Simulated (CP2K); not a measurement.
**SiAsH3O (SMILES O1[SiH2][AsH]1), step by step**

Aim: a structure relaxation (PM3), then the harmonic vibrations of SiAsH3O. 

The calculation is run with CP2K 2026.2.

3 further runs of the same task are left out: 1 that didn't finish, 2 set aside as unsound or not needed.

### Step 1. The system as given

SiAsH3O: 6 atoms, total charge 0, spin state singlet. SMILES: `O1[SiH2][AsH]1`. The shape comes from GFN2-xTB, which is rough for such elements, and wasn't checked as a minimum. The run starts from this shape.

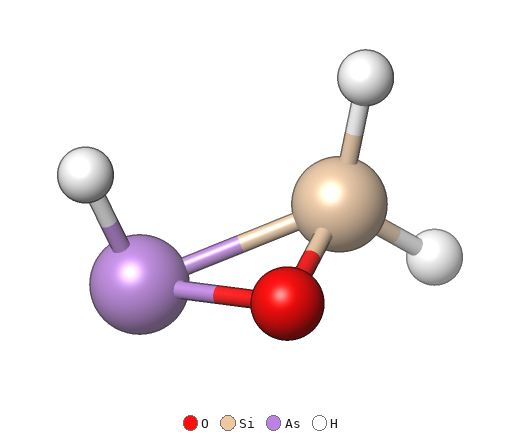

Viewed from a chosen angle; oxygen red, silicon light orange, arsenic purple, hydrogen white.

### Step 2. A structure relaxation at PM3 (run 1)

molecule.inp reads:

```
&global
    project_name molecule
    run_type GEO_OPT
    print_level LOW
&end global

&force_eval
    method QS
    &dft
        charge 0
        multiplicity 1
        &qs
            method PM3
            eps_default 1.0E-10
            &se
                &coulomb
                    cutoff [angstrom] 50
                    rc_range [angstrom] 0
                &end coulomb
                &exchange
                    cutoff [angstrom] 50
                    rc_range [angstrom] 0
                &end exchange
            &end se
        &end qs
        &poisson
            periodic NONE
            poisson_solver ANALYTIC
        &end poisson
        &scf
            scf_guess ATOMIC
            eps_scf 1.0E-07
            max_scf 80
            added_mos 2
            &diagonalization
                algorithm STANDARD
            &end diagonalization
            &mixing
                method DIRECT_P_MIXING
                alpha 0.4
            &end mixing
        &end scf
        &print
            &moments
                periodic F
                reference COM
                max_moment 1
            &end moments
            &mulliken OFF
            &end mulliken
            &hirshfeld OFF
            &end hirshfeld
        &end print
    &end dft
    &subsys
        &cell
            abc [angstrom] 18 18.2 19.3
            periodic NONE
        &end cell
        &coord
            O     10.013025     8.020660     9.562570
            Si     9.016495     9.044590     8.807730
            As     9.031275     8.756020    11.057100
            H      7.986975     8.389860     8.014160
            H      9.682385    10.179340     8.184930
            H     10.012095     9.888050    11.285840
        &end coord
    &end subsys
&end force_eval

&motion
    &geo_opt
        optimizer BFGS
        max_iter 100
        max_force 1.0E-04
        rms_force 6.7E-05
    &end geo_opt
    &print
        &trajectory
            &each
                geo_opt 1
            &end each
        &end trajectory
        &forces ON
            &each
                geo_opt 1
            &end each
        &end forces
        &restart OFF
        &end restart
        &restart_history OFF
        &end restart_history
    &end print
&end motion
```

Command:

```console
$ OMP_NUM_THREADS=1 cp2k.psmp -i molecule.inp -o molecule.out
```

The program printed:

```text
CP2K| version string:                                       CP2K version 2026.2
[...]
 GLOBAL| Method name                                                        CP2K
[...]
 GLOBAL| Run type                                                        GEO_OPT
[...]
                             - Atoms:                                          6
[...]
                             - Spherical basis functions:                     15
[...]
 Number of electrons:                                                         18
[...]
     1 P_Mix/Diag. 0.40E+00    0.0     0.80773534       -16.5797613787 -1.66E+01
[...]
  *** SCF run converged in    26 steps ***
[...]
 ENERGY| Total FORCE_EVAL ( QS ) energy [hartree]            -19.747521034902849
[...]
 OPT| Step number                                                              0
[...]
 OPT| Total energy [hartree]                                      -19.7475210349
[...]
 OPT| Step number                                                             10
[...]
 OPT| Total energy [hartree]                                      -19.7548565715
[...]
 OPT| Step number                                                             11
[...]
 OPT| Total energy [hartree]                                      -19.7548566885
[...]
 ***                    GEOMETRY OPTIMIZATION COMPLETED                      ***
[...]
    10 DIIS/Diag.  0.10E-06    0.0     0.00000006       -19.7548566885 -2.03E-13
  *** SCF run converged in    10 steps ***
  Core-core repulsion energy [eV]:                            671.05972128448889
  Core Hamiltonian energy [eV]:                              -842.05380226029240
  Two-electron integral energy [eV]:                         -733.12581481359894
  Electronic energy [eV]:                                   -1208.61670966709198
  Total energy [eV]:                                         -537.55698838260298
  Atomic reference energy [eV]:                               536.17924849419705
  Heat of formation [kcal/mol]:                               -31.77143911374582
[...]
 SE_DIPOLE| Moment [Debye]          1.71375506      -2.22920936       1.58848371
 SE_DIPOLE| Derivative [a.u.]       0.00000000       0.00000000       0.00000000
 ENERGY| Total FORCE_EVAL ( QS ) energy [hartree]            -19.754856688520981
[...]
```

Wall time 0.46 s (1 thread of Arm Neoverse V2, shared host).

Step by step:

| step | energy from the first frame kept (eV) | largest force (eV/Å) |
| --- | --- | --- |
| 1 | 0.0000 | 0.9234 |
| 2 | -0.0295 | 0.1084 |
| 3 | -0.0317 | 0.0592 |
| 4 | -0.0330 | 0.0369 |
| 5 | -0.0333 | 0.0361 |
| 6 | -0.0338 | 0.0331 |
| 7 | -0.0339 | 0.0296 |
| 8 | -0.0341 | 0.0142 |
| 9 | -0.0341 | 0.0086 |
| 10 | -0.0341 | 0.0062 |
| 11 | -0.0341 | 0.0039 |
| 12 | -0.0341 | 0.0039 |

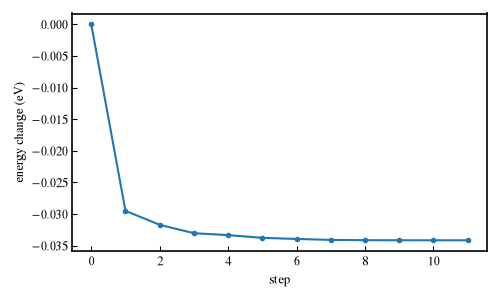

Energy along the run.

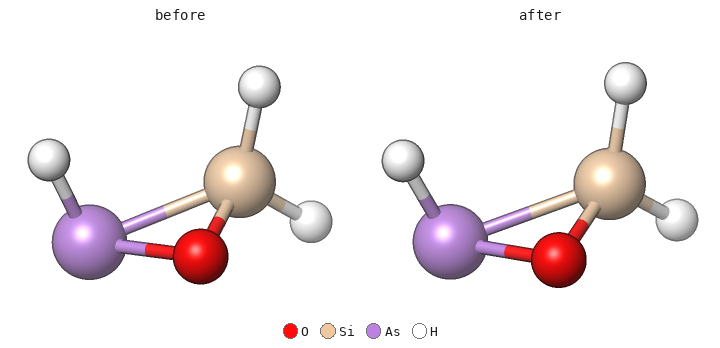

Before and after, at one scale.

After the run. Bond lengths: O1–Si2 1.667 Å, O1–As3 1.908 Å, Si2–As3 2.375 Å, Si2–H4 1.487 Å, Si2–H5 1.487 Å, As3–H6 1.531 Å. Angles: O1–Si2–As3 52.9°, Si2–O1–As3 83.0°, O1–As3–Si2 44.1°, O1–Si2–H4 119.8°, O1–Si2–H5 119.3°, As3–Si2–H4 117.5°, As3–Si2–H5 118.1°, O1–As3–H6 98.1°, Si2–As3–H6 98.1°, H4–Si2–H5 115.1°.

### Step 3. Vibrational wavenumbers at PM3 (run 2)

mol.inp reads:

```
&GLOBAL
   PROJECT mol
   RUN_TYPE VIBRATIONAL_ANALYSIS
   PRINT_LEVEL LOW
&END GLOBAL

&FORCE_EVAL
   METHOD QS
   &DFT
      CHARGE 0
      MULTIPLICITY 1
      &QS
         METHOD PM3
         EPS_DEFAULT 1.0E-10
         &SE
            &COULOMB
               CUTOFF [angstrom] 50
               RC_RANGE [angstrom] 0
            &END COULOMB
            &EXCHANGE
               CUTOFF [angstrom] 50
               RC_RANGE [angstrom] 0
            &END EXCHANGE
         &END SE
      &END QS
      &POISSON
         PERIODIC NONE
         POISSON_SOLVER ANALYTIC
      &END POISSON
      &SCF
         SCF_GUESS ATOMIC
         EPS_SCF 1.0E-08
         MAX_SCF 80
         ADDED_MOS 2
         &DIAGONALIZATION
            ALGORITHM STANDARD
         &END DIAGONALIZATION
         &MIXING
            METHOD DIRECT_P_MIXING
            ALPHA 0.4
         &END MIXING
      &END SCF
      &PRINT
         &MOMENTS
            PERIODIC F
            REFERENCE COM
            MAX_MOMENT 1
         &END MOMENTS
         &MULLIKEN OFF
         &END MULLIKEN
         &HIRSHFELD OFF
         &END HIRSHFELD
      &END PRINT
   &END DFT
   &SUBSYS
      &CELL
         ABC [angstrom] 18.1 18.2 19.4
         PERIODIC NONE
      &END CELL
      &COORD
         O     10.109790     7.982775     9.649087
         Si     9.142874     8.980579     8.728276
         As     9.134418     8.760466    11.093300
         H      7.990210     8.409730     7.981511
         H      9.724622    10.217225     8.141601
         H     10.101698     9.902035    11.418489
      &END COORD
   &END SUBSYS
&END FORCE_EVAL

&VIBRATIONAL_ANALYSIS
   DX 0.01
   INTENSITIES T
   NPROC_REP 1
   &PRINT
      &PROGRAM_RUN_INFO ON
      &END PROGRAM_RUN_INFO
   &END PRINT
&END VIBRATIONAL_ANALYSIS
```

Command:

```console
$ OMP_NUM_THREADS=1 cp2k.psmp -i mol.inp > mol.out 2>&1
```

The program printed:

```text
CP2K| version string:                                       CP2K version 2026.2
[...]
 GLOBAL| Method name                                                        CP2K
[...]
 GLOBAL| Run type                                           VIBRATIONAL_ANALYSIS
[...]
                             - Atoms:                                          6
[...]
                             - Spherical basis functions:                     15
[...]
  Dipole moment [Debye]
    X=   -0.00373985 Y=   -0.00115778 Z=    0.00414816     Total=     0.00570387
 VIB|
[...]
 VIB|Frequency (cm^-1)  3.2626917530E+02    3.8706540961E+02    4.5903330110E+02
 VIB|IR int (KM/Mole)   3.3267466552E+01    1.4378837670E+01    1.1622934224E+00
[...]
 VIB|Frequency (cm^-1)  7.5464954380E+02    8.5997115212E+02    9.5346368402E+02
 VIB|IR int (KM/Mole)   1.6968942833E+01    4.7238478626E+01    1.6567844647E+01
[...]
 VIB|Frequency (cm^-1)  1.8726810871E+03    1.8846096321E+03    2.2177648628E+03
 VIB|IR int (KM/Mole)   2.1558652374E-01    1.5071263761E-01    6.8111140108E+01
[...]
```

Run time: 1.4 s. Hardware: 1 thread of Arm Neoverse V2, shared host.

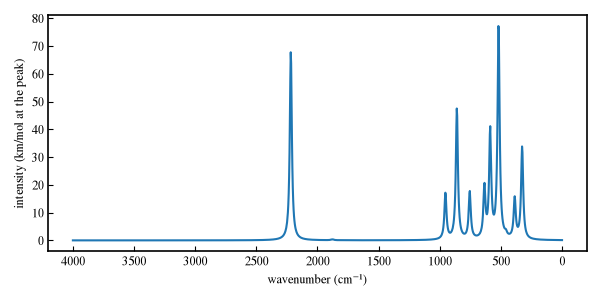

Harmonic infrared spectrum, unscaled, lines broadened by 10 cm⁻¹.

### Step 4. Outcome

```
                               quantity           value
    run 1, PM3: total energy at the end    -19.75486 Eh
              run 1, PM3: dipole moment          3.23 D
          run 1, PM3: heat of formation  -31.8 kcal/mol
 run 2, PM3: lowest harmonic wavenumber        326 cm⁻¹
run 2, PM3: highest harmonic wavenumber       2218 cm⁻¹
          run 2, PM3: zero-point energy     68.5 kJ/mol
```

**Reading.** The optimisation (run 1, PM3) took 11 steps. All 12 modes (run 2, PM3) are real, so the shape is a minimum at this level.
